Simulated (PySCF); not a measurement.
# C₃H₉NSi: core binding energies at several levels of theory, part 2 of 3

PySCF 2.14.0. Atoms count from 0.

## (6) Core-electron binding energies: PBE, X2C

What the job is given:

```
{"job": {"kind": "xps", "xc": "PBE"}, "charge": 0, "multiplicity": 1}
C     -2.254085    -0.012073     0.299492
N     -1.107030    -0.566856    -0.381286
Si     0.352749     0.280825    -0.715539
C      1.524577     0.598876     0.685134
C      1.962449    -0.526677    -0.280877
H     -3.009348     0.431346    -0.377895
H     -2.764433    -0.775764     0.910831
H     -1.928954     0.781254     0.990344
H     -1.311089    -1.396089    -0.927330
H      0.360122     1.263315    -1.834354
H      2.137645     1.507194     0.690149
H      1.238767     0.281482     1.694233
H      1.948166    -1.543202     0.127792
H      2.852585    -0.332482    -0.889586
```

With the program's defaults for keys left out, this is: delta-SCF UKS PBE, pcX-2 on the ionised atom, pcseg-1 elsewhere, spin-free X2C.

Standard output:

```text
ground state, core basis on atom 0 (C), 150 functions
  cycle   1  E = -464.05414796  |g| = 6.35e-01
  cycle   2  E = -463.75750236  |g| = 1.19e+00
  cycle   3  E = -464.16170605  |g| = 9.48e-02
  cycle   4  E = -464.16423016  |g| = 4.71e-02
  cycle   5  E = -464.16476148  |g| = 1.56e-02
  cycle   6  E = -464.16481331  |g| = 7.06e-03
  cycle   7  E = -464.16482509  |g| = 9.61e-04
  cycle   8  E = -464.16482390  |g| = 2.85e-04
  E(ground) = -464.16459166 Eh
hole in C 1s of atom 0
  cycle   1  E = -452.93340620  |g| = 1.52e+00
  cycle   2  E = -449.87916162  |g| = 2.76e+00
  cycle   3  E = -453.08709830  |g| = 8.53e-01
  cycle   4  E = -453.34251614  |g| = 5.45e-01
  cycle   5  E = -453.47350865  |g| = 1.29e-01
  cycle   6  E = -453.48096387  |g| = 4.32e-02
  cycle   7  E = -453.48221008  |g| = 1.25e-02
  cycle   8  E = -453.48227237  |g| = 6.00e-03
  cycle   9  E = -453.48228942  |g| = 7.91e-04
  cycle  10  E = -453.48229020  |g| = 4.21e-04
  E(ion) = -453.48203677 Eh   <S^2> = 0.7612   hole on atom = 1.000   binding energy = 290.687 eV
ground state, core basis on atom 1 (N), 150 functions
  cycle   1  E = -464.17757099  |g| = 9.12e-02
  cycle   2  E = -464.17730394  |g| = 4.17e-02
  cycle   3  E = -464.17691144  |g| = 6.00e-02
  cycle   4  E = -464.17766505  |g| = 3.95e-03
  cycle   5  E = -464.17766849  |g| = 9.23e-04
  cycle   6  E = -464.17766796  |g| = 2.23e-04
  E(ground) = -464.17761540 Eh
hole in N 1s of atom 1
  cycle   1  E = -448.64090426  |g| = 1.89e+00
  cycle   2  E = -447.40593865  |g| = 2.43e+00
  cycle   3  E = -449.21319439  |g| = 5.18e-01
  cycle   4  E = -449.21863503  |g| = 4.49e-01
  cycle   5  E = -449.34161962  |g| = 8.91e-02
  cycle   6  E = -449.34577496  |g| = 1.09e-02
  cycle   7  E = -449.34583847  |g| = 3.83e-03
  cycle   8  E = -449.34584690  |g| = 1.31e-03
  cycle   9  E = -449.34584717  |g| = 3.59e-04
  E(ion) = -449.34569721 Eh   <S^2> = 0.7587   hole on atom = 1.000   binding energy = 403.597 eV
ground state, core basis on atom 2 (Si), 161 functions
  cycle   1  E = -464.23818451  |g| = 2.70e-01
  cycle   2  E = -464.23786031  |g| = 6.78e-02
  cycle   3  E = -464.23697570  |g| = 8.73e-02
  cycle   4  E = -464.23852746  |g| = 2.06e-02
  cycle   5  E = -464.23861720  |g| = 3.40e-03
  cycle   6  E = -464.23862047  |g| = 8.51e-04
  cycle   7  E = -464.23861764  |g| = 1.67e-04
  E(ground) = -464.23836157 Eh
hole in Si 1s of atom 2
  cycle   1  E = -395.42720825  |g| = 4.42e+00
  cycle   2  E = -395.08027452  |g| = 2.48e+00
  cycle   3  E = -395.74576287  |g| = 1.10e+00
  cycle   4  E = -396.37536237  |g| = 4.95e-01
  cycle   5  E = -396.49213142  |g| = 2.09e-01
  cycle   6  E = -396.51574647  |g| = 4.49e-02
  cycle   7  E = -396.51629356  |g| = 2.96e-02
  cycle   8  E = -396.51671286  |g| = 5.93e-03
  cycle   9  E = -396.51672842  |g| = 1.95e-03
  cycle  10  E = -396.51673083  |g| = 3.87e-04
  E(ion) = -396.51646715 Eh   <S^2> = 0.7516   hole on atom = 1.000   binding energy = 1842.807 eV
hole in Si 2p of atom 2
  cycle   1  E = -460.01495091  |g| = 1.24e+00
  cycle   2  E = -459.60387463  |g| = 1.39e+00
  cycle   3  E = -460.24200818  |g| = 4.14e-01
  cycle   4  E = -460.33237421  |g| = 1.76e-01
  cycle   5  E = -460.34684326  |g| = 6.68e-02
  cycle   6  E = -460.34926484  |g| = 1.16e-02
  cycle   7  E = -460.34932447  |g| = 4.75e-03
  cycle   8  E = -460.34933511  |g| = 1.66e-03
  cycle   9  E = -460.34933592  |g| = 4.35e-04
  E(ion) = -460.34908454 Eh   <S^2> = 0.7515   hole on atom = 1.002   binding energy = 105.833 eV
  2p3/2 = 105.638 eV   2p1/2 = 106.262 eV
ground state, core basis on atom 3 (C), 150 functions
  cycle   1  E = -464.16592039  |g| = 7.50e-02
  cycle   2  E = -464.16580342  |g| = 3.22e-02
  cycle   3  E = -464.16582871  |g| = 3.22e-02
  cycle   4  E = -464.16608505  |g| = 7.30e-03
  cycle   5  E = -464.16610050  |g| = 9.53e-04
  cycle   6  E = -464.16610218  |g| = 4.15e-04
  E(ground) = -464.16611659 Eh
hole in C 1s of atom 3
  cycle   1  E = -452.97108672  |g| = 1.53e+00
  cycle   2  E = -451.59357444  |g| = 2.23e+00
  cycle   3  E = -453.45694996  |g| = 4.40e-01
  cycle   4  E = -453.47381584  |g| = 3.98e-01
  cycle   5  E = -453.54344440  |g| = 9.17e-02
  cycle   6  E = -453.54728639  |g| = 1.03e-02
  cycle   7  E = -453.54731608  |g| = 7.28e-03
  cycle   8  E = -453.54734480  |g| = 1.11e-03
  cycle   9  E = -453.54734571  |g| = 4.45e-04
  E(ion) = -453.54731785 Eh   <S^2> = 0.7622   hole on atom = 1.000   binding energy = 288.952 eV
```

Wall time 20 s (1 thread of Arm Neoverse V1, shared host); peak memory 0.62 GiB.

The holes in one table. −ε is the ground-state orbital energy:

```
       hole  stands for                                        environment  ΔSCF (eV; 2p as the shell's mean)  −ε (eV)   ⟨S²⟩
  C1s on C0          C0                          methyl carbon bonded to N                             290.69    269.7  0.761
  N1s on N1          N1                        nitrogen bonded to C, Si, H                             403.60    380.4  0.759
Si1s on Si2         Si2  silicon bonded to 2 C, N, H, in a 3-membered ring                            1842.81   1783.1  0.752
Si2p on Si2         Si2  silicon bonded to 2 C, N, H, in a 3-membered ring                             105.85     93.7  0.752
  C1s on C3      C3, C4                         three-membered-ring carbon                             288.95    268.7  0.762
```

Each hole run stands for the others of its class of like atoms.

With the spin-orbit splitting: Si2 2p3/2 105.64, 2p1/2 106.26 eV. The table gives each 2p level as the mean over the whole 2p shell (two parts 2p3/2, one part 2p1/2), which differs a little from the single hole in the log.

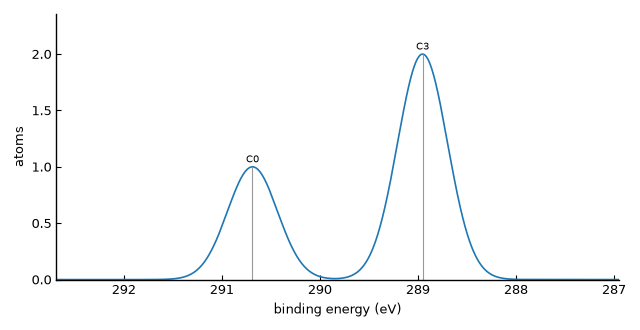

The C1s photoelectron lines, weighted by the number of atoms. Lines are broadened to a width of 0.60 eV (Gaussian).

## (7) Core-electron binding energies: HF, X2C

Settings changed since step 6:

```diff
@@ -1,2 +1,2 @@
-{"job": {"kind": "xps", "xc": "PBE"}, "charge": 0, "multiplicity": 1}
+{"job": {"kind": "xps", "xc": "HF"}, "charge": 0, "multiplicity": 1}
 C     -2.254085    -0.012073     0.299492
```

Level: delta-SCF UKS HF, pcX-2 on the ionised atom, pcseg-1 elsewhere, spin-free X2C.

Standard output:

```text
ground state, core basis on atom 0 (C), 150 functions
  cycle   1  E = -462.71239431  |g| = 3.63e-01
  cycle   2  E = -462.76028239  |g| = 1.03e-01
  cycle   3  E = -462.76392623  |g| = 4.03e-02
  cycle   4  E = -462.76436728  |g| = 6.25e-03
  cycle   5  E = -462.76437996  |g| = 2.10e-03
  cycle   6  E = -462.76438165  |g| = 5.23e-04
  cycle   7  E = -462.76438180  |g| = 1.40e-04
  E(ground) = -462.76438180 Eh
hole in C 1s of atom 0
  cycle   1  E = -451.50230534  |g| = 1.49e+00
  cycle   2  E = -451.85884924  |g| = 7.52e-01
  cycle   3  E = -452.04231628  |g| = 1.07e-01
  cycle   4  E = -452.04718944  |g| = 2.44e-02
  cycle   5  E = -452.04779057  |g| = 1.61e-02
  cycle   6  E = -452.04824440  |g| = 9.15e-03
  cycle   7  E = -452.04846617  |g| = 2.85e-03
  cycle   8  E = -452.04848515  |g| = 8.91e-04
  cycle   9  E = -452.04848635  |g| = 3.53e-04
  E(ion) = -452.04848635 Eh   <S^2> = 0.7897   hole on atom = 1.000   binding energy = 291.594 eV
ground state, core basis on atom 1 (N), 150 functions
  cycle   1  E = -462.78024963  |g| = 3.25e-02
  cycle   2  E = -462.78035294  |g| = 5.75e-03
  cycle   3  E = -462.78035903  |g| = 3.09e-03
  cycle   4  E = -462.78036097  |g| = 3.65e-04
  E(ground) = -462.78036097 Eh
hole in N 1s of atom 1
  cycle   1  E = -447.23226372  |g| = 1.85e+00
  cycle   2  E = -447.64228041  |g| = 1.03e+00
  cycle   3  E = -447.92877601  |g| = 1.14e-01
  cycle   4  E = -447.93339600  |g| = 2.32e-02
  cycle   5  E = -447.93386302  |g| = 1.37e-02
  cycle   6  E = -447.93410386  |g| = 6.32e-03
  cycle   7  E = -447.93417081  |g| = 1.86e-03
  cycle   8  E = -447.93417607  |g| = 6.23e-04
  cycle   9  E = -447.93417659  |g| = 2.43e-04
  E(ion) = -447.93417659 Eh   <S^2> = 0.7761   hole on atom = 1.000   binding energy = 403.985 eV
ground state, core basis on atom 2 (Si), 161 functions
  cycle   1  E = -462.84089265  |g| = 7.65e-02
  cycle   2  E = -462.84119677  |g| = 1.39e-02
  cycle   3  E = -462.84122671  |g| = 6.98e-03
  cycle   4  E = -462.84123745  |g| = 9.28e-04
  cycle   5  E = -462.84123793  |g| = 3.35e-04
  E(ground) = -462.84123793 Eh
hole in Si 1s of atom 2
  cycle   1  E = -393.90934087  |g| = 4.32e+00
  cycle   2  E = -394.83322690  |g| = 1.04e+00
  cycle   3  E = -394.95678677  |g| = 1.25e-01
  cycle   4  E = -394.96286246  |g| = 3.60e-02
  cycle   5  E = -394.96353663  |g| = 7.36e-03
  cycle   6  E = -394.96360468  |g| = 3.91e-03
  cycle   7  E = -394.96363241  |g| = 2.32e-03
  cycle   8  E = -394.96365168  |g| = 1.48e-03
  cycle   9  E = -394.96366064  |g| = 8.92e-04
  cycle  10  E = -394.96366519  |g| = 3.49e-04
  E(ion) = -394.96366519 Eh   <S^2> = 0.7569   hole on atom = 1.000   binding energy = 1847.043 eV
hole in Si 2p of atom 2
  cycle   1  E = -458.62060014  |g| = 1.21e+00
  cycle   2  E = -458.89593753  |g| = 4.43e-01
  cycle   3  E = -458.94366792  |g| = 4.76e-02
  cycle   4  E = -458.94509765  |g| = 2.02e-02
  cycle   5  E = -458.94551729  |g| = 9.75e-03
  cycle   6  E = -458.94574215  |g| = 6.97e-03
  cycle   7  E = -458.94593089  |g| = 4.31e-03
  cycle   8  E = -458.94603964  |g| = 1.71e-03
  cycle   9  E = -458.94605048  |g| = 6.49e-04
  cycle  10  E = -458.94605166  |g| = 2.53e-04
  E(ion) = -458.94605166 Eh   <S^2> = 0.7868   hole on atom = 1.002   binding energy = 105.993 eV
  2p3/2 = 105.776 eV   2p1/2 = 106.370 eV
ground state, core basis on atom 3 (C), 150 functions
  cycle   1  E = -462.76821673  |g| = 2.89e-02
  cycle   2  E = -462.76833713  |g| = 5.33e-03
  cycle   3  E = -462.76834610  |g| = 2.44e-03
  cycle   4  E = -462.76834800  |g| = 5.96e-04
  cycle   5  E = -462.76834823  |g| = 1.72e-04
  E(ground) = -462.76834823 Eh
hole in C 1s of atom 3
  cycle   1  E = -451.55818560  |g| = 1.50e+00
  cycle   2  E = -451.88990169  |g| = 8.44e-01
  cycle   3  E = -452.12846389  |g| = 1.09e-01
  cycle   4  E = -452.13389347  |g| = 2.32e-02
  cycle   5  E = -452.13456691  |g| = 1.52e-02
  cycle   6  E = -452.13496875  |g| = 8.75e-03
  cycle   7  E = -452.13517244  |g| = 3.08e-03
  cycle   8  E = -452.13519513  |g| = 1.15e-03
  cycle   9  E = -452.13519736  |g| = 3.43e-04
  E(ion) = -452.13519736 Eh   <S^2> = 0.7931   hole on atom = 1.000   binding energy = 289.343 eV
```

It took 20 s on 1 thread of Arm Neoverse V1, shared host; peak memory 0.57 GiB.

The holes in one table. −ε is the ground-state orbital energy:

```
       hole  stands for                                        environment  ΔSCF (eV; 2p as the shell's mean)  −ε (eV)   ⟨S²⟩
  C1s on C0          C0                          methyl carbon bonded to N                             291.59    306.5  0.790
  N1s on N1          N1                        nitrogen bonded to C, Si, H                             403.99    423.1  0.776
Si1s on Si2         Si2  silicon bonded to 2 C, N, H, in a 3-membered ring                            1847.04   1875.7  0.757
Si2p on Si2         Si2  silicon bonded to 2 C, N, H, in a 3-membered ring                             105.97    114.8  0.787
  C1s on C3      C3, C4                         three-membered-ring carbon                             289.34    305.0  0.793
```

Each hole run stands for the others of its class of like atoms.

With the spin-orbit splitting: Si2 2p3/2 105.78, 2p1/2 106.37 eV. The table gives each 2p level as the mean over the whole 2p shell (two parts 2p3/2, one part 2p1/2), which differs a little from the single hole in the log.

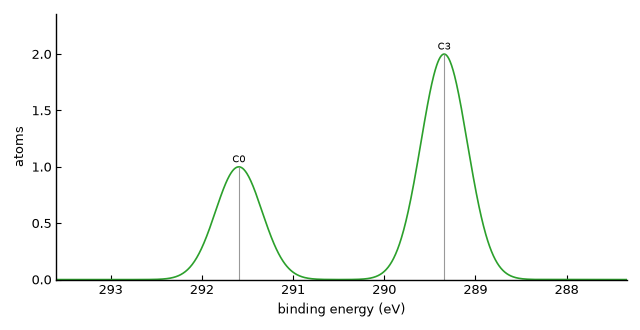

The C1s photoelectron lines, weighted by the number of atoms. Lines are broadened to a width of 0.60 eV (Gaussian).

## (8) X-ray photoelectron lines: SCAN, X2C

Settings changed since step 7:

```diff
@@ -1,2 +1,2 @@
-{"job": {"kind": "xps", "xc": "HF"}, "charge": 0, "multiplicity": 1}
+{"job": {"kind": "xps", "basis": "pcX-1"}, "charge": 0, "multiplicity": 1}
 C     -2.254085    -0.012073     0.299492
```

With the program's defaults for keys left out, this is: delta-SCF UKS SCAN, pcX-1 on the ionised atom, pcseg-1 elsewhere, spin-free X2C.

Standard output:

```text
ground state, core basis on atom 0 (C), 129 functions
  cycle   1  E = -464.33240754  |g| = 6.12e-01
  cycle   2  E = -464.16167307  |g| = 9.70e-01
  cycle   3  E = -464.43024163  |g| = 7.25e-02
  cycle   4  E = -464.43183306  |g| = 3.54e-02
  cycle   5  E = -464.43214137  |g| = 1.35e-02
  cycle   6  E = -464.43218361  |g| = 4.99e-03
  cycle   7  E = -464.43218922  |g| = 1.06e-03
  cycle   8  E = -464.43219064  |g| = 3.79e-04
  E(ground) = -464.47324711 Eh
hole in C 1s of atom 0
  cycle   1  E = -453.16550466  |g| = 1.50e+00
  cycle   2  E = -451.21291055  |g| = 2.32e+00
  cycle   3  E = -453.43489201  |g| = 7.22e-01
  cycle   4  E = -453.63756863  |g| = 4.06e-01
  cycle   5  E = -453.71152617  |g| = 9.88e-02
  cycle   6  E = -453.71583568  |g| = 3.43e-02
  cycle   7  E = -453.71659789  |g| = 8.95e-03
  cycle   8  E = -453.71663924  |g| = 5.11e-03
  cycle   9  E = -453.71665821  |g| = 1.70e-03
  cycle  10  E = -453.71666053  |g| = 8.33e-04
  cycle  11  E = -453.71666124  |g| = 5.58e-04
  cycle  12  E = -453.71666219  |g| = 1.22e-04
  E(ion) = -453.75666214 Eh   <S^2> = 0.7708   hole on atom = 1.000   binding energy = 291.613 eV
ground state, core basis on atom 1 (N), 129 functions
  cycle   1  E = -464.43284449  |g| = 5.27e-02
  cycle   2  E = -464.43223128  |g| = 7.39e-02
  cycle   3  E = -464.43338266  |g| = 8.58e-03
  cycle   4  E = -464.43339216  |g| = 5.44e-03
  cycle   5  E = -464.43339892  |g| = 6.93e-04
  cycle   6  E = -464.43339860  |g| = 2.15e-04
  E(ground) = -464.47287720 Eh
hole in N 1s of atom 1
  cycle   1  E = -448.86663047  |g| = 1.86e+00
  cycle   2  E = -448.10212263  |g| = 2.11e+00
  cycle   3  E = -449.47770434  |g| = 4.60e-01
  cycle   4  E = -449.51552346  |g| = 2.92e-01
  cycle   5  E = -449.56805828  |g| = 6.24e-02
  cycle   6  E = -449.57035070  |g| = 9.90e-03
  cycle   7  E = -449.57040580  |g| = 3.32e-03
  cycle   8  E = -449.57041096  |g| = 1.29e-03
  cycle   9  E = -449.57041223  |g| = 5.61e-04
  cycle  10  E = -449.57041237  |g| = 1.47e-04
  E(ion) = -449.60893727 Eh   <S^2> = 0.7650   hole on atom = 1.000   binding energy = 404.468 eV
ground state, core basis on atom 2 (Si), 141 functions
  cycle   1  E = -464.53151702  |g| = 1.85e-01
  cycle   2  E = -464.53082963  |g| = 7.60e-02
  cycle   3  E = -464.53037430  |g| = 8.49e-02
  cycle   4  E = -464.53200688  |g| = 7.96e-03
  cycle   5  E = -464.53201476  |g| = 3.57e-03
  cycle   6  E = -464.53201810  |g| = 1.86e-04
  E(ground) = -464.53116417 Eh
hole in Si 1s of atom 2
  cycle   1  E = -395.61595994  |g| = 4.35e+00
  cycle   2  E = -395.68824820  |g| = 2.14e+00
  cycle   3  E = -396.21102328  |g| = 8.57e-01
  cycle   4  E = -396.60469618  |g| = 3.39e-01
  cycle   5  E = -396.66565456  |g| = 1.19e-01
  cycle   6  E = -396.67344967  |g| = 3.36e-02
  cycle   7  E = -396.67383249  |g| = 1.99e-02
  cycle   8  E = -396.67402635  |g| = 4.48e-03
  cycle   9  E = -396.67403650  |g| = 1.42e-03
  cycle  10  E = -396.67403765  |g| = 3.12e-04
  E(ion) = -396.68188482 Eh   <S^2> = 0.7526   hole on atom = 1.000   binding energy = 1846.273 eV
hole in Si 2p of atom 2
  cycle   1  E = -460.27228614  |g| = 1.24e+00
  cycle   2  E = -460.09468976  |g| = 1.14e+00
  cycle   3  E = -460.52866053  |g| = 3.25e-01
  cycle   4  E = -460.58708864  |g| = 1.23e-01
  cycle   5  E = -460.59467242  |g| = 4.51e-02
  cycle   6  E = -460.59578898  |g| = 9.00e-03
  cycle   7  E = -460.59581401  |g| = 5.99e-03
  cycle   8  E = -460.59583117  |g| = 1.29e-03
  cycle   9  E = -460.59583324  |g| = 3.29e-04
  E(ion) = -460.60613642 Eh   <S^2> = 0.7512   hole on atom = 1.002   binding energy = 106.805 eV
  2p3/2 = 106.569 eV   2p1/2 = 107.190 eV
ground state, core basis on atom 3 (C), 129 functions
  cycle   1  E = -464.43149318  |g| = 4.66e-02
  cycle   2  E = -464.43092407  |g| = 6.21e-02
  cycle   3  E = -464.43201176  |g| = 9.43e-03
  cycle   4  E = -464.43203226  |g| = 4.22e-03
  cycle   5  E = -464.43203542  |g| = 1.14e-03
  cycle   6  E = -464.43203654  |g| = 2.73e-04
  E(ground) = -464.47371005 Eh
hole in C 1s of atom 3
  cycle   1  E = -453.20657427  |g| = 1.51e+00
  cycle   2  E = -452.41492637  |g| = 1.87e+00
  cycle   3  E = -453.72988399  |g| = 3.65e-01
  cycle   4  E = -453.77134817  |g| = 1.82e-01
  cycle   5  E = -453.78502172  |g| = 6.82e-02
  cycle   6  E = -453.78711325  |g| = 8.44e-03
  cycle   7  E = -453.78714582  |g| = 5.20e-03
  cycle   8  E = -453.78716412  |g| = 1.53e-03
  cycle   9  E = -453.78716683  |g| = 6.11e-04
  cycle  10  E = -453.78716689  |g| = 2.56e-04
  E(ion) = -453.82767554 Eh   <S^2> = 0.7698   hole on atom = 1.000   binding energy = 289.693 eV
```

It took 27 s on 1 thread of Arm Neoverse V1, shared host; peak memory 0.51 GiB.

Binding energies by hole, beside the orbital energy of the ground state; the difference holds orbital relaxation and, for a density functional, its self-interaction error:

```csv
hole,stands for,environment,ΔSCF (eV; 2p as the shell's mean),−ε (eV),⟨S²⟩
C1s on C0,C0,methyl carbon bonded to N,291.61,274.2,0.771
N1s on N1,N1,"nitrogen bonded to C, Si, H",404.47,385.4,0.765
Si1s on Si2,Si2,"silicon bonded to 2 C, N, H, in a 3-membered ring",1846.27,1793.1,0.753
Si2p on Si2,Si2,"silicon bonded to 2 C, N, H, in a 3-membered ring",106.78,96.0,0.751
C1s on C3,"C3, C4",three-membered-ring carbon,289.69,273.1,0.770
```

Each hole run stands for the others of its class of like atoms.

With the spin-orbit splitting: Si2 2p3/2 106.57, 2p1/2 107.19 eV. The table gives each 2p level as the mean over the whole 2p shell (two parts 2p3/2, one part 2p1/2), which differs a little from the single hole in the log.

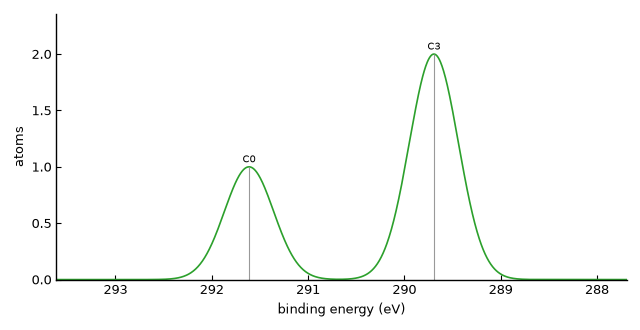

The C1s photoelectron lines, weighted by the number of atoms. Lines are broadened to a width of 0.60 eV (Gaussian).

[end of part 2 of 3]
